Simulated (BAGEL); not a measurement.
**B3LYP/6-31G(d) (density fitting with cc-pvqz-jkfit, spherical functions) run of CHClFGeN (SMILES N#[C][GeH]([F])[Cl])**

Aim: the energy change on altering one bond length of CHClFGeN at B3LYP/6-31G* (density fitting with cc-pvqz-jkfit, spherical functions), from 2 runs. 

The calculation is run with BAGEL 1.2.2.

8 further runs of the same task are left out: 6 that didn't finish, 2 set aside as unsound or not needed.

## (1) The system as given

CHClFGeN: 6 atoms, total charge 0, spin state singlet. SMILES: `N#[C][GeH]([F])[Cl]`. The shape is that of a PBE0-D4/def2-TZVP optimisation.

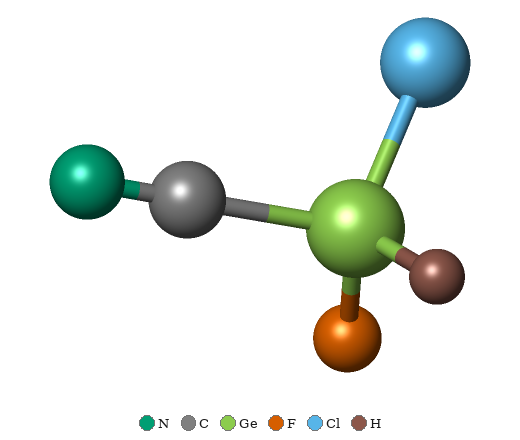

The structure, seen from a chosen angle (nitrogen teal, carbon grey, germanium green, fluorine orange, chlorine blue, hydrogen brown).

## (2) The energy at B3LYP/6-31G(d) (density fitting with cc-pvqz-jkfit, spherical functions)

Contents of dft.json:

```json
{ "bagel" : [

{
  "title" : "molecule",
  "basis" : "6-31gs.json",
  "df_basis" : "cc-pvqz-jkfit",
  "angstrom" : true,
  "geometry" : [
    { "atom" : "N", "xyz" : [      -1.036900,      -2.307000,       0.030700 ] },
    { "atom" : "C", "xyz" : [      -0.544000,      -1.267300,       0.040100 ] },
    { "atom" : "Ge", "xyz" : [       0.237100,       0.477900,       0.107700 ] },
    { "atom" : "F", "xyz" : [       1.896000,       0.253800,      -0.276600 ] },
    { "atom" : "Cl", "xyz" : [      -0.627600,       1.648100,      -1.423900 ] },
    { "atom" : "H", "xyz" : [       0.117300,       1.130400,       1.475800 ] }
  ]
},

{
  "title" : "ks",
  "xc_func" : "b3lyp"
},

{
  "title" : "print",
  "file" : "orbitals.molden",
  "orbitals" : true
}

]}
```

The basis set 6-31G* is read from a file made from the Basis Set Exchange's data (not shown).

On the command line:

```bash
BAGEL_NUM_THREADS=1 BAGEL dft.json > dft.out
```

Output:

```text
* using 1 threads per process

  ===============================================================
  ===============================================================

  *** Geometry ***

  { "atom" : "N", "xyz" : [     -1.959457,     -4.359598,      0.058015 ] },
  { "atom" : "C", "xyz" : [     -1.028011,     -2.394850,      0.075778 ] },
  { "atom" : "Ge", "xyz" : [      0.448054,      0.903100,      0.203524 ] },
  { "atom" : "F", "xyz" : [      3.582921,      0.479612,     -0.522698 ] },
  { "atom" : "Cl", "xyz" : [     -1.185992,      3.114458,     -2.690781 ] },
  { "atom" : "H", "xyz" : [      0.221665,      2.136146,      2.788858 ] },

  Number of auxiliary basis functions:      735

  Since a DF basis is specified, we compute 2- and 3-index integrals:
    o Being stored without compression. Storage requirement is 0.052 GB

  Number of basis functions:       94
  Number of electrons      :       72

    * METHOD: MOLECULE                             0.48

  *** Kohn-Sham DFT ***

    * Removing 10690 points whose weight is below 1.00e-10
    * Grid points: 78746

  === Nuclear Repulsion ===
   429.9881248137

       - DIIS with orbital gradients will be used.

  === KS iteration (b3lyp / 6-31gs.json) ===
      0      -2621.17727000          0.11764526           0.39
      1      -2283.52476840          0.18943746           0.43
      2      -2508.43722156          0.12708871           0.38
      3      -2660.28859740          0.11220625           0.37
      4      -2704.46568598          0.09457796           0.38
      5      -2729.05167407          0.04699109           0.38
      6      -2718.13807810          0.08286888           0.37
      7      -2721.86172289          0.06852567           0.38
      8      -2722.05616425          0.06767641           0.36
      9      -2712.77570826          0.11690577           0.36
     10      -2729.59170369          0.02722125           0.37
     11      -2729.53309199          0.03585523           0.39
     12      -2730.25286677          0.00790575           0.37
     13      -2730.29363498          0.00362423           0.38
     14      -2730.30042288          0.00140987           0.38
     15      -2730.30200087          0.00035120           0.38
     16      -2730.30205704          0.00017609           0.38
     17      -2730.30208349          0.00005308           0.37
     18      -2730.30208482          0.00002437           0.37
     19      -2730.30208506          0.00001067           0.37
     20      -2730.30208512          0.00000111           0.37
     21      -2730.30208512          0.00000080           0.38
     22      -2730.30208512          0.00000025           0.38
     23      -2730.30208513          0.00000014           0.37
     24      -2730.30208512          0.00000007           0.37
     25      -2730.30208512          0.00000003           0.37
     26      -2730.30208513          0.00000001           0.37
     27      -2730.30208513          0.00000000           0.37
    * SCF iteration converged.

    * Permanent dipole moment:
           (   -0.022965,    -0.915355,    -0.633997) a.u.

    * METHOD: KS                                  10.89

    * METHOD: PRINT                                0.01

  ===============================================================
```

It took 12 s on 1 thread of Intel Xeon 6975P-C (Granite Rapids), shared host; peak memory 0.43 GiB.

## (3) The distorted shape

Contents of input.json:

```json
{ "bagel" : [

{
  "title" : "molecule",
  "basis" : "6-31gs.json",
  "df_basis" : "cc-pvqz-jkfit",
  "angstrom" : true,
  "geometry" : [
    { "atom" : "N", "xyz" : [      -2.363995,      -2.127723,       0.338134 ] },
    { "atom" : "C", "xyz" : [      -1.871095,      -1.088023,       0.347534 ] },
    { "atom" : "Ge", "xyz" : [      -1.089995,       0.657177,       0.415134 ] },
    { "atom" : "F", "xyz" : [       1.896000,       0.253800,      -0.276600 ] },
    { "atom" : "Cl", "xyz" : [      -1.954695,       1.827377,      -1.116466 ] },
    { "atom" : "H", "xyz" : [      -1.209795,       1.309677,       1.783234 ] }
  ]
},

{
  "title" : "ks",
  "xc_func" : "b3lyp"
},

{
  "title" : "print",
  "file" : "orbitals.molden",
  "orbitals" : true
}

]}
```

The basis set 6-31G* is read from a file made from the Basis Set Exchange's data (not shown).

On the command line:

```bash
BAGEL_NUM_THREADS=1 BAGEL input.json > input.out
```

Output:

```text
* using 1 threads per process

  ===============================================================
  ===============================================================

  *** Geometry ***

  { "atom" : "N", "xyz" : [     -4.467303,     -4.020814,      0.638981 ] },
  { "atom" : "C", "xyz" : [     -3.535857,     -2.056065,      0.656744 ] },
  { "atom" : "Ge", "xyz" : [     -2.059792,      1.241885,      0.784490 ] },
  { "atom" : "F", "xyz" : [      3.582921,      0.479612,     -0.522698 ] },
  { "atom" : "Cl", "xyz" : [     -3.693838,      3.453242,     -2.109815 ] },
  { "atom" : "H", "xyz" : [     -2.286181,      2.474931,      3.369824 ] },

  Number of auxiliary basis functions:      735

  Since a DF basis is specified, we compute 2- and 3-index integrals:
    o Being stored without compression. Storage requirement is 0.052 GB

  Number of basis functions:       94
  Number of electrons      :       72

    * METHOD: MOLECULE                             0.60

  *** Kohn-Sham DFT ***

    * Removing 9681 points whose weight is below 1.00e-10
    * Grid points: 79755

  === Nuclear Repulsion ===
   378.3906705470

       - DIIS with orbital gradients will be used.

  === KS iteration (b3lyp / 6-31gs.json) ===
      0      -2601.40147633          0.10946527           0.45
      1      -2311.44056090          0.19047771           0.38
      2      -2598.79315230          0.10363985           0.38
      3      -2608.06463255          0.16408293           0.38
      4      -2673.19375300          0.28084957           0.38
      5      -2695.96904070          0.21270781           0.38
      6      -2659.63390552          0.31335606           0.40
      7      -2562.77766147          0.18919658           0.40
      8      -2609.75389217          0.13570449           0.38
      9      -2610.76218973          0.16974006           0.38
[... 36 lines of this table left out ...]
     46      -2730.12653673          0.00000005           0.38
     47      -2730.12653673          0.00000002           0.38
     48      -2730.12653673          0.00000001           0.37
     49      -2730.12653673          0.00000001           0.38
    * SCF iteration converged.

    * Permanent dipole moment:
           (    1.558299,    -1.082207,    -0.818262) a.u.

    * METHOD: KS                                  19.35

    * METHOD: PRINT                                0.01

  ===============================================================
```

Run time: 20 s. Hardware: 1 thread of Intel Xeon 6975P-C (Granite Rapids), shared host; peak memory 0.43 GiB.

## (4) What came out

Level: B3LYP/6-31G* (density fitting with cc-pvqz-jkfit, spherical functions).

| quantity | value |
| --- | --- |
| first shape: total energy | -2730.30209 Eh |
| first shape: dipole moment | 2.83 D |
| first shape: HOMO energy | -9.59 eV |
| first shape: LUMO energy | -1.53 eV |
| first shape: HOMO–LUMO gap | 8.06 eV |
| distorted shape: total energy | -2730.12654 Eh |
| distorted shape: dipole moment | 5.25 D |
| distorted shape: HOMO energy | -7.81 eV |
| distorted shape: LUMO energy | -5.42 eV |
| distorted shape: HOMO–LUMO gap | 2.40 eV |
| energy change with the Ge3–F4 bond stretched from 1.718 to 3.092 Å | 4.777 eV |

What this shows: One bond (distorted shape) is far stretched, which a spin-restricted single reference describes badly; a broken-symmetry solution may lie lower. With the Ge3–F4 bond stretched from 1.718 to 3.092 Å the energy rises by 4.78 eV (461 kJ/mol). The first shape isn't relaxed at this level, so the change isn't measured from a minimum. A restricted reference can't describe the breaking bond well at this length.
